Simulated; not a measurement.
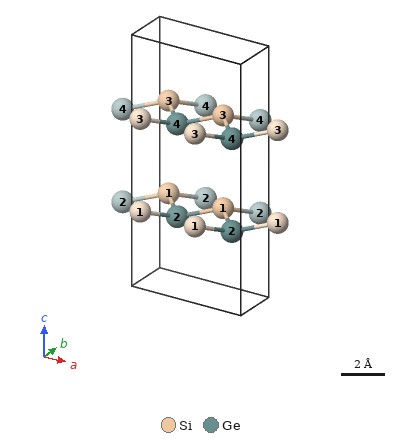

*The input geometry (ball-and-stick view of the 2 × 1 repeat of the cell, with the vacuum cut short, seen slightly off an axis; neighbours outside the cell are drawn fainter; atoms are numbered from 1 in the order of the input).*

Near neighbours in the crystal (not all of them lie inside the picture): Si has 3 Ge at 2.34 Å; Ge has 3 Si at 2.34 Å.

**Single-point calculation of GeSi**

The run: single-point calculation of GeSi (slab, 4 atoms in the cell). Method and program: DFT, PBE, dispersion d3bj, plane waves, PAW, spin-polarised.

Some settings of this run were made unusual or wrong on purpose. Figures and captions count atoms from 1; the log counts them from 0 in places.

The input:
```yaml
crystal:
  lattice:
    - [3.9205606331, 0.0, 0.0]
    - [-1.9602803165, 3.3953051054, 0.0]
    - [0.0, 0.0, 18.6764413549]
  atoms:
    - { symbol: Si, position: [0.3333333333, 0.6666666667, 0.2724405887] }
    - { symbol: Ge, position: [0.6666666667, 0.3333333333, 0.240945259] }
    - { symbol: Si, position: [0.3333333333, 1.6666666667, 0.5100779733] }
    - { symbol: Ge, position: [0.6666666667, 1.3333333333, 0.4785826436] }
basis:
  ecutwfc: 420
kpoints:
  mp_grid: { grid: [9, 9, 1] }
hamiltonian:
  xc: pbe
  dispersion: d3bj
scf:
  occupations: { method: gaussian, width: 0.1 }
  max_iter: 50
output:
  forces: true
  eigenvalues: true
efield:
  axis: 3
  dipole_correction: true
  ramp_width: 0.04
magnetization:
  spin_polarized: true
  initial_magnetization: 15
```

Command:
```bash
dft run input.yaml --threads 1 --pin off --max-ram 3072MiB --backend cpu --events-out ev --progress --plain --runs-dir out
```

Log:
```
Engine: dft, x86_64-unknown-linux-gnu
Pseudopotentials: kind: paw
Pseudopotential: Si, paw, valence charge 4, recommended cutoff 420 eV (normal), Si.paw
Pseudopotential: Ge, paw, valence charge 14, recommended cutoff 420 eV (normal), Ge.paw
Functional definition: PBE
  parameter kappa = 0.804
  parameter beta = 0.06672455060314922
  exchange = pbe_x(kappa = kappa, mu = beta*pi^2/3)
  correlation = pbe_c(beta = beta)
Crystal: 4 atoms, lattice volume = 248.611 Å³
Basis set: ecut = 420 eV, 4935 PW (Γ), exchange–correlation on 54×54×250 points (8 copies of the dense FFT grid, shifted against one another)
Bands: 31, of which v1, the nominal top of the filled ones, is band 18 counted from 1 (17 counted from 0)
Symmetry: 6 space group operations
k-points: 12 of 81 (time reversal used)
Non-local potential: Si, projectors of the file, l = 0: 2, l = 1: 2, l = 2: 2
Non-local potential: Ge, projectors of the file, l = 0: 2, l = 1: 2, l = 2: 3, l = 3: 1
PAW form: soft (Blöchl's): semilocal exchange-correlation on the pseudo side does not see the compensation charge
PAW one-centre angular grid: Si, 110 points (default); XC on 64 Gauss nodes
PAW one-centre angular grid: Ge, 590 points (default); XC on 64 Gauss nodes
Initial density: superposition of atomic densities (neutral atoms: chi_scale 0, normalization atom)
Starting moments: Σ|m| = 15 μB on 4 of 4 sites
Initial wavefunctions: pseudopotential atomic-orbital guess
Functional: x = pbe(κ = 0.804, μ = 0.2195149727645171), c = pbe(β = 0.06672455060314922)
SCF iter   1: F=—  HF=-9806.028034 eV  |F-HF|=—  |Δ(HF+E_count)|=         —  Δρ=1.58e-1 (↑1.51e-1 ↓1.58e-1)  dr2=1.73e0  dr2_m=5.42e1  M=15.000 μB ∫|m|=15.003 μB  β_m=1.00  ethr=3.10e-3  p=0.000 e·Å  D=3.56e-6 V/Å  ΔV_dip=-0.00 eV  dr2_dipole=2.64e-1  V_vac-E_F(+/−)=0.57/0.57 eV  ⟨swp⟩=10.4  Hψ=4190  notcnv=0
efield: sawtooth ramp at fractional position 0.8555 (placed from the atoms, in the widest stretch of the axis that holds none; the zero of the levels goes with the place), width 0.0400; the density the first Hamiltonian is built on has a dipole p = 0.000 e·Å; the dipole correction subtracts the counter field D = 3.56e-6 V/Å, which shifts the + side's vacuum level by -0.00 eV against the − side's; the planar-averaged density in the ramp window peaks in size at 1.6e-6 e/Å³
preconditioner: auto → LDOS  [metal: Δε(μ)=0.098 eV  Ē_g=6.371 eV  σ=0.100 eV  W_gap=0.47  n_scr=40 (ndim 8)  ℏωp=8.1 eV  f_vac=0.509  D(μ)=3.50/eV (n_scr^D=8)]
spin=Collinear: LDOS preconditioning applied to the charge; magnetization (m = ρ↑ − ρ↓) channel mixes plain (no charge-response kernel on spin).
SCF iter   2: F=—  HF=-9835.126970 eV  |F-HF|=—  |Δ(HF+E_count)|=         —  Δρ=5.02e-2 (↑4.30e-2 ↓5.02e-2)  dr2=1.63e0  dr2_m=4.74e0  M=2.644 μB ∫|m|=2.669 μB  β_m=0.30  ethr=3.10e-3  p=-0.002 e·Å  D=-1.32e-3 V/Å  ΔV_dip=0.02 eV  dr2_dipole=1.96e-2  V_vac-E_F(+/−)=5.60/5.58 eV  ⟨swp⟩=3.5  Hψ=1735  notcnv=0  defer=32
Mixer restart at iter 2: flushing history
preconditioner: auto → Resta (q_TF=auto, 1.977 Å⁻¹)  ε∞=1.8  [insulator: Δε(μ)=0.143 eV  Ē_g=10.535 eV  σ=0.100 eV  W_gap=0.66  n_scr=40 (ndim 8)  ℏωp=9.4 eV  f_vac=0.505  D(μ)=1.57/eV (n_scr^D=6)  ε∞_Penn≈1.8  vacuum switching on, ρ_ref=8.0e-3 e/Å³]
spin=Collinear: Resta preconditioning applied to the charge; magnetization (m = ρ↑ − ρ↓) channel mixes plain (no charge-response kernel on spin).
SCF iter   3: F=—  HF=-9844.875325 eV  |F-HF|=—  |Δ(HF+E_count)|=    9.75e0  Δρ=3.76e-2 (↑3.31e-2 ↓3.76e-2)  dr2=1.29e0  dr2_m=2.72e0  M=1.866 μB ∫|m|=1.909 μB  β_m=0.30  ethr=3.10e-3  p=0.038 e·Å  D=2.76e-2 V/Å  ΔV_dip=-0.52 eV  dr2_dipole=2.83e-1  V_vac-E_F(+/−)=4.86/5.38 eV  ⟨swp⟩=3.3  Hψ=1628  notcnv=0  defer=53  κ⁻¹=1.0e0(r=1)
SCF iter   4: F=—  HF=-9851.768790 eV  |F-HF|=—  |Δ(HF+E_count)|=    6.89e0  Δρ=2.90e-2 (↑2.55e-2 ↓2.90e-2)  dr2=2.24e0  dr2_m=1.58e0  M=1.175 μB ∫|m|=1.239 μB  β_m=0.30  ethr=3.10e-3  p=-0.043 e·Å  D=-3.13e-2 V/Å  ΔV_dip=0.58 eV  dr2_dipole=8.99e-1  V_vac-E_F(+/−)=5.32/4.74 eV  ⟨swp⟩=2.6  Hψ=1210  notcnv=0  defer=62  κ⁻¹=3.0e-2(r=2)
SCF iter   5: F=—  HF=-9855.708587 eV  |F-HF|=—  |Δ(HF+E_count)|=    3.94e0  Δρ=2.03e-2 (↑1.98e-2 ↓2.03e-2)  dr2=5.16e-2  dr2_m=9.04e-1  M=0.691 μB ∫|m|=0.776 μB  β_m=0.30  ethr=3.10e-3  p=0.011 e·Å  D=8.32e-3 V/Å  ΔV_dip=-0.16 eV  dr2_dipole=3.65e-4  V_vac-E_F(+/−)=4.55/4.71 eV  ⟨swp⟩=3.1  Hψ=1224  notcnv=0  defer=57  κ⁻¹=4.9e-3(r=3)
SCF iter   6: F=—  HF=-9857.984108 eV  |F-HF|=—  |Δ(HF+E_count)|=    2.28e0  Δρ=1.45e-2 (↑1.45e-2 ↓1.44e-2)  dr2=1.11e-2  dr2_m=4.73e-1  M=0.555 μB ∫|m|=0.627 μB  β_m=0.30  ethr=1.43e-4  p=0.005 e·Å  D=3.80e-3 V/Å  ΔV_dip=-0.07 eV  dr2_dipole=5.36e-4  V_vac-E_F(+/−)=4.58/4.65 eV  ⟨swp⟩=2.2  Hψ=1287  notcnv=0  defer=56  κ⁻¹=6.5e-4(r=4)
SCF iter   7: F=—  HF=-9858.922628 eV  |F-HF|=—  |Δ(HF+E_count)|=   9.39e-1  Δρ=1.04e-2 (↑1.04e-2 ↓1.04e-2)  dr2=1.95e-3  dr2_m=2.47e-1  M=0.463 μB ∫|m|=0.523 μB  β_m=0.30  ethr=3.09e-5  p=-0.006 e·Å  D=-4.23e-3 V/Å  ΔV_dip=0.08 eV  dr2_dipole=9.09e-6  V_vac-E_F(+/−)=4.62/4.54 eV  ⟨swp⟩=2.0  Hψ=1057  notcnv=0  defer=56  κ⁻¹=6.5e-5(r=5)
SCF iter   8: F=—  HF=-9859.497265 eV  |F-HF|=—  |Δ(HF+E_count)|=   5.75e-1  Δρ=7.91e-3 (↑7.91e-3 ↓7.90e-3)  dr2=1.52e-3  dr2_m=1.42e-1  M=0.291 μB ∫|m|=0.359 μB  β_m=0.30  ethr=5.42e-6  p=-0.006 e·Å  D=-4.27e-3 V/Å  ΔV_dip=0.08 eV  dr2_dipole=5.43e-5  V_vac-E_F(+/−)=4.59/4.51 eV  ⟨swp⟩=2.5  Hψ=1104  notcnv=0  defer=56  κ⁻¹=3.4e-5(r=6)
SCF iter   9: F=—  HF=-9859.794404 eV  |F-HF|=—  |Δ(HF+E_count)|=   2.97e-1  Δρ=6.22e-3 (↑6.17e-3 ↓6.22e-3)  dr2=1.02e-3  dr2_m=8.73e-2  M=0.112 μB ∫|m|=0.226 μB  β_m=0.32  ethr=4.22e-6  p=-0.007 e·Å  D=-4.80e-3 V/Å  ΔV_dip=0.09 eV  dr2_dipole=2.02e-4  V_vac-E_F(+/−)=4.61/4.52 eV  ⟨swp⟩=2.5  Hψ=1036  notcnv=0  defer=56
Mixer restart at iter 9: flushing history
spin-set hold released at iteration 9 (site moments contracting): the magnetisation degrees of freedom join the quasi-Newton model from the next iteration; the mixer history was flushed
SCF iter  10: F=—  HF=-9859.962016 eV  |F-HF|=—  |Δ(HF+E_count)|=   1.68e-1  Δρ=4.61e-3 (↑4.55e-3 ↓4.61e-3)  dr2=6.19e-4  dr2_m=4.77e-2  M=0.022 μB ∫|m|=0.185 μB  β_m=0.30  ethr=2.82e-6  p=-0.011 e·Å  D=-7.76e-3 V/Å  ΔV_dip=0.14 eV  dr2_dipole=1.73e-5  V_vac-E_F(+/−)=4.65/4.51 eV  ⟨swp⟩=2.5  Hψ=1071  notcnv=0  defer=56  κ⁻¹=1.0e0(r=1)
density mixer auto → broyden: gapped, with many states about μ (density of states about μ 0.42 of a free-electron gas's, 40 screened modes)
SCF iter  11: F=—  HF=-9860.131977 eV  |F-HF|=—  |Δ(HF+E_count)|=   1.70e-1  Δρ=5.86e-4 (↑4.43e-4 ↓5.86e-4)  dr2=1.33e-3  dr2_m=5.62e-4  M=0.000 μB ∫|m|=0.097 μB  β_m=1.20  ethr=1.72e-6  p=-0.007 e·Å  D=-4.85e-3 V/Å  ΔV_dip=0.09 eV  dr2_dipole=4.45e-4  V_vac-E_F(+/−)=4.67/4.58 eV  ⟨swp⟩=3.0  Hψ=1470  notcnv=0  defer=56  κ⁻¹=3.3e-2(r=2)
SCF iter  12: F=—  HF=-9860.133305 eV  |F-HF|=—  |Δ(HF+E_count)|=   1.33e-3  Δρ=2.69e-4 (↑2.69e-4 ↓2.67e-4)  dr2=5.28e-5  dr2_m=1.58e-4  M=-0.000 μB ∫|m|=0.045 μB  β_m=0.30  ethr=1.72e-6  p=-0.011 e·Å  D=-8.09e-3 V/Å  ΔV_dip=0.15 eV  dr2_dipole=1.33e-6  V_vac-E_F(+/−)=4.69/4.54 eV  ⟨swp⟩=3.0  Hψ=1101  notcnv=0  defer=56  κ⁻¹=1.0e-2(r=3)
SCF iter  13: F=—  HF=-9860.133552 eV  |F-HF|=—  |Δ(HF+E_count)|=   2.47e-4  Δρ=1.74e-4 (↑1.63e-4 ↓1.74e-4)  dr2=2.07e-5  dr2_m=6.22e-5  M=-0.000 μB ∫|m|=0.041 μB  β_m=0.56  ethr=1.47e-7  p=-0.011 e·Å  D=-7.85e-3 V/Å  ΔV_dip=0.15 eV  dr2_dipole=3.92e-7  V_vac-E_F(+/−)=4.69/4.54 eV  ⟨swp⟩=2.0  Hψ=961  notcnv=0  defer=53  κ⁻¹=5.9e-4(r=4)
SCF iter  14: F=—  HF=-9860.133735 eV  |F-HF|=—  |Δ(HF+E_count)|=   1.83e-4  Δρ=1.17e-4 (↑1.17e-4 ↓1.16e-4)  dr2=8.23e-6  dr2_m=2.96e-5  M=-0.000 μB ∫|m|=0.030 μB  β_m=1.20  ethr=5.74e-8  p=-0.011 e·Å  D=-8.00e-3 V/Å  ΔV_dip=0.15 eV  dr2_dipole=1.63e-7  V_vac-E_F(+/−)=4.69/4.54 eV  ⟨swp⟩=2.7  Hψ=1152  notcnv=0  defer=53  κ⁻¹=2.0e-4(r=5)
SCF iter  15: F=—  HF=-9860.133903 eV  |F-HF|=—  |Δ(HF+E_count)|=   1.69e-4  Δρ=2.80e-5 (↑2.80e-5 ↓2.20e-5)  dr2=8.89e-7  dr2_m=1.36e-6  M=0.000 μB ∫|m|=0.005 μB  β_m=0.30  ethr=2.29e-8  p=-0.011 e·Å  D=-7.96e-3 V/Å  ΔV_dip=0.15 eV  dr2_dipole=2.59e-9  V_vac-E_F(+/−)=4.69/4.54 eV  ⟨swp⟩=3.0  Hψ=1321  notcnv=0  defer=53  κ⁻¹=8.0e-6(r=6)
SCF iter  16: F=—  HF=-9860.133909 eV  |F-HF|=—  |Δ(HF+E_count)|=   5.39e-6  Δρ=8.20e-6 (↑8.20e-6 ↓7.12e-6)  dr2=7.62e-8  dr2_m=1.21e-7  M=0.000 μB ∫|m|=0.000 μB  β_m=0.71  ethr=2.78e-10  p=-0.011 e·Å  D=-7.97e-3 V/Å  ΔV_dip=0.15 eV  dr2_dipole=1.27e-10  V_vac-E_F(+/−)=4.69/4.54 eV  ⟨swp⟩=12.9  Hψ=4651  notcnv=0  κ⁻¹=3.4e-7(r=7)
SCF iter  17: F=—  HF=-9860.133909 eV  |F-HF|=—  |Δ(HF+E_count)|=   4.56e-8  Δρ=1.32e-6 (↑1.32e-6 ↓1.14e-6)  dr2=6.45e-9  dr2_m=2.67e-9  M=0.000 μB ∫|m|=0.000 μB  β_m=1.20  ethr=2.12e-10  p=-0.011 e·Å  D=-7.98e-3 V/Å  ΔV_dip=0.15 eV  dr2_dipole=1.73e-9  V_vac-E_F(+/−)=4.69/4.54 eV  ⟨swp⟩=7.4  Hψ=2758  notcnv=0  κ⁻¹=2.1e-8(r=8)
SCF iter  18: F=—  HF=-9860.133909 eV  |F-HF|=—  |Δ(HF+E_count)|=   1.15e-8  Δρ=6.07e-7 (↑5.48e-7 ↓6.07e-7)  dr2=1.73e-9  dr2_m=5.09e-10  M=0.000 μB ∫|m|=0.000 μB  β_m=0.61  ethr=1.79e-11  p=-0.011 e·Å  D=-7.97e-3 V/Å  ΔV_dip=0.15 eV  dr2_dipole=1.36e-11  V_vac-E_F(+/−)=4.69/4.54 eV  ⟨swp⟩=4.1  Hψ=2059  notcnv=0  κ⁻¹=2.1e-8(r=8)
SCF iter  19: F=—  HF=-9860.133909 eV  |F-HF|=—  |Δ(HF+E_count)|=   5.58e-9  Δρ=3.13e-7 (↑2.57e-7 ↓3.13e-7)  dr2=4.00e-10  dr2_m=1.20e-10  M=0.000 μB ∫|m|=0.000 μB  β_m=0.30  ethr=4.80e-12  p=-0.011 e·Å  D=-7.97e-3 V/Å  ΔV_dip=0.15 eV  dr2_dipole=7.29e-12  V_vac-E_F(+/−)=4.69/4.54 eV  ⟨swp⟩=3.8  Hψ=1868  notcnv=0  κ⁻¹=5.4e-8(r=8)
SCF iter  20: F=—  HF=-9860.133909 eV  |F-HF|=—  |Δ(HF+E_count)|=   2.52e-9  Δρ=1.49e-7 (↑1.39e-7 ↓1.49e-7)  dr2=6.21e-11  dr2_m=3.84e-11  M=-0.000 μB ∫|m|=0.000 μB  β_m=0.30  ethr=1.11e-12  p=-0.011 e·Å  D=-7.97e-3 V/Å  ΔV_dip=0.15 eV  dr2_dipole=4.57e-13  V_vac-E_F(+/−)=4.69/4.54 eV  ⟨swp⟩=3.2  Hψ=1551  notcnv=0  κ⁻¹=2.5e-7(r=8)
SCF iter  21: F=-9860.133909 eV  HF=-9860.133909 eV  |F-HF|=4.73e-11  |Δ(HF+E_count)|=  2.35e-10  Δρ=8.80e-8 (↑8.45e-8 ↓8.80e-8)  dr2=9.51e-12  dr2_m=1.58e-11  M=-0.000 μB ∫|m|=0.000 μB  ethr=1.00e-12  p=-0.011 e·Å  D=-7.97e-3 V/Å  ΔV_dip=0.15 eV  dr2_dipole=6.84e-14  V_vac-E_F(+/−)=4.69/4.54 eV  ⟨swp⟩=2.5  Hψ=1318  notcnv=0
SCF 1 converged in 21 iterations: F = -9860.133909 eV  dr2 = 9.51e-12
  greatest PAW one-centre occupation: 0.998 electrons in one spin orbital (limit 2), on the Ge atom at site 3 (counted from 0), in its partial waves of l = 2
```

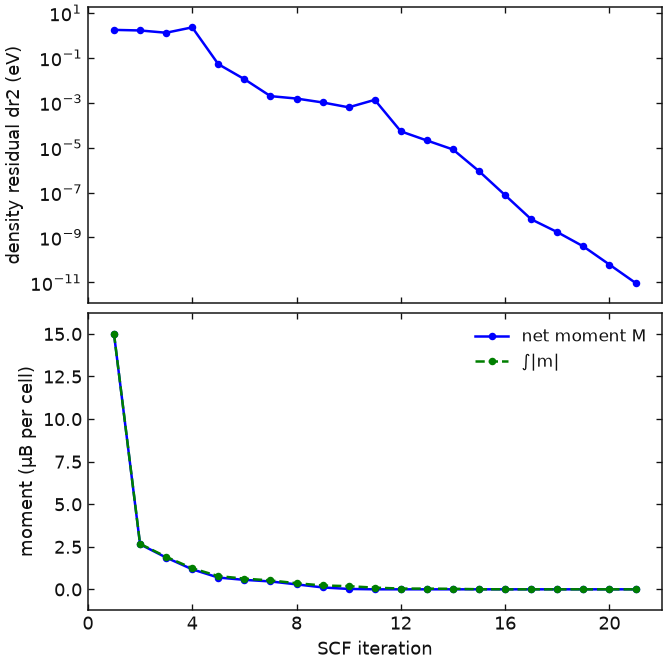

*Convergence of the self-consistent field: density residual dr2 and magnetic moment against the SCF iteration.*

The residual comes down, with one marked jump up, by a factor of about 2, at step 11. The net moment goes from 15.0 to 0.0 μB per cell, and ∫|m| falls to zero.

```
WARN: the starting moments were not kept: the SCF closed with an absolute magnetisation of 8.9e-6 μB, where they sum to 15 μB in size (4 sites). That is at most 0.1 of that sum. Measured as dr2_m measures the in/out step, that magnetisation stands 6.0e-12 eV from none, at or under the dr2_threshold of 1.0e-7 eV: it is no larger than a step whose dr2_m would equal this threshold. The system may hold no moment; this SCF shows only that its start led to no more than that. To try another start: raise the starting moments (crystal.atoms[].spin, magnetization.per_species, magnetization.initial_magnetization, or on a non-collinear deck that types none of these the spinor_matrix: blocks that start its atoms; where the total moment is fixed, keep their sum and leave initial_magnetization as it is; typed ones take the place of any that the run laid by itself, positive ones on a crystal's lanthanoids without a Hubbard term where scf.initial_density.shell_occupations: [] is typed) or, if the notice of its spin-set hold's release reads "site moments contracting" or "site moments show no strong build", lengthen the hold (scf.mixing.spin_hold: { on: { confirm: 4 } }). Each may lead to a state that holds a moment. A second SCF, from the converged charge density, with the starting moments and any scf.initial_density.shell_occupations laid on it anew, would have followed, and was not run: the deck does not ask for one (magnetization.retry_lost_moments is false, the default). To let it run, set magnetization.retry_lost_moments: true and run the deck again, where that key's refused combinations let it; where memory then withholds it, that run's warning says so.
this state was not tested for a lower state beside it, because the mixer in use, unlike msr1, does not test its closes by its own steps (another_mixer; see scf.mixing.algorithm and scf.lower_state_search)
SCF converged after 21 iterations
Magnetization: -0.0000 μB (18.0000 up, 18.0000 down)
Absolute magnetization: 0.0000 μB (∫|ρ↑−ρ↓|, with the PAW one-centre terms)
Spin contamination: 0.0000 ħ² per cell (⟨S²⟩ above its minimum at these occupations)
Per-site moments (μB) at R_I (Å): [(-1.1448627919587522e-6, 0.9647211963395153), (8.68042829587496e-7, 0.9647211963395153), (3.7415864179423416e-7, 0.9647211963395155), (-4.1420215209458104e-7, 0.9647211963395155)]
Free energy (F): -9860.133909 eV
Harris-Foulkes:  -9860.133909 eV  (|F-HF|=4.73e-11)
Internal energy: -9860.133907 eV  (E = F + TS)
E sigma→0 (E₀):  -9860.133908 eV
Entropy (-TS):   -0.000002 eV (-0.001 meV/atom)
Fermi energy:    -0.492600 eV
Dipole field:    D = -0.007971 V/Å  (p = -0.010951 e·Å, saw-weighted, corrected)
Work function:   Φ+ = 4.6903 eV   Φ− = 4.5414 eV
Levels:          The Fermi level and band energies are counted from a zero that moves with the ramp; work functions are not
--- Per-component energies (eV) ---
  E_band       = -582.195020
  E_kinetic    = 298.300859
  E_local      = -15062.746209  (includes V_loc(G=0)·N_el)
  E_nonlocal   = 888.215461
  E_hartree    = 7070.108820
  E_xc         = -258.393110
  E_vxc        = -218.210185  (∫ρ·V_xc dr)
  E_paw        = -5063.390238  (= ΣΔE_a)
  E_vpaw       = -627.926372  (= ΣTr[D̂ρ^β])
  E_aug_tail   = 0.000650  (compensation charges beyond the density's cutoff)
  E_efield     = 0.000044  (sawtooth field / dipole correction)
  E_vefield    = -0.046798  (∫n·V_field dr)
  E_ewald      = 2268.663882
  E_disp       = -0.894064  (pairwise vdW)
  E_smearing   = -0.000002  (= −TS)
  E_closure    = -0.000000  (closes the sum)
  Σ components = -9860.133909   (vs F -9860.133909, Δ=0.00e0)
--- Forces (eV/Å), atoms counted from 1 ---
  atom   1  Si    -0.00000000     0.00000000     0.09457745
  atom   2  Ge    -0.00000000    -0.00000000    -0.00884541
  atom   3  Si    -0.00000000     0.00000000     0.00245302
  atom   4  Ge    -0.00000000    -0.00000000    -0.08819603
  max |Σ_I F_I| component: 1.10e-5 eV/Å
--- Band table (eV; the first three rows and the last of 24) ---
  k-point 0 ↑: bands = ["-24.8434", "-24.8316", "-24.8147", "-24.8147", "-24.7996", "-24.7996", "-24.7767", "-24.7767", "-24.7543", "-24.7543", "-11.8135", "-11.6998", "-4.1778", "-3.3102", "-1.2893", "-1.2893", "-1.2137", "-1.2137", "0.7481", "0.8496", "1.7124", "2.9630", "3.0117", "3.0117", "3.1152", "3.1152", "3.9826", "4.7272", "5.6788", "6.9408", "7.4276"]
  k-point 1 ↑: bands = ["-24.8426", "-24.8308", "-24.8152", "-24.8147", "-24.8000", "-24.7996", "-24.7769", "-24.7757", "-24.7545", "-24.7533", "-11.6726", "-11.5592", "-4.1147", "-3.4034", "-2.3959", "-2.2794", "-1.5568", "-1.4781", "1.5471", "1.6812", "1.8881", "2.8856", "3.1182", "3.2556", "3.5395", "3.6334", "4.1143", "4.6001", "5.7146", "6.6854", "6.8510"]
  k-point 2 ↑: bands = ["-24.8408", "-24.8289", "-24.8164", "-24.8146", "-24.8012", "-24.7996", "-24.7772", "-24.7730", "-24.7548", "-24.7505", "-11.2564", "-11.1443", "-4.6815", "-4.6264", "-3.2544", "-2.4636", "-2.0800", "-1.9969", "1.4445", "1.5504", "1.9308", "2.5024", "4.1740", "4.3040", "4.7053", "4.7839", "4.8554", "5.0109", "5.4794", "6.4467", "6.7533"]
  k-point 11 ↓: bands = ["-24.8359", "-24.8241", "-24.8182", "-24.8158", "-24.8030", "-24.8009", "-24.7742", "-24.7706", "-24.7518", "-24.7479", "-9.0084", "-8.9138", "-8.1168", "-7.9997", "-4.6705", "-4.5514", "-0.8500", "-0.8309", "-0.0881", "-0.0816", "3.2140", "4.3495", "5.6616", "5.7439", "5.8795", "6.0372", "6.2518", "6.4011", "6.5237", "6.6028", "7.4520"]
```

What the run reported:

- outcome: converged
- electrons treated: 36
- free energy: −9860.1339 eV
- Fermi energy: −0.493 eV
- gap on the k-point mesh: 0.59 eV
- net moment of the cell: 0.00 μB
- integrated absolute moment: 0.00 μB
- largest force (length of the vector): 0.095 eV/Å
- hardware: 1 thread of Intel Xeon (Sapphire Rapids), 32 GiB of memory available, shared host
- wall time: 23 s
- peak memory: 0.51 GiB

This input holds a deliberate fault: an impossible spin (`magnetization`). It did no harm here: the run converged to the energy of the sound run within 1 meV per atom. The program warns: some starting moments were not kept; the state was not tested for a lower one.
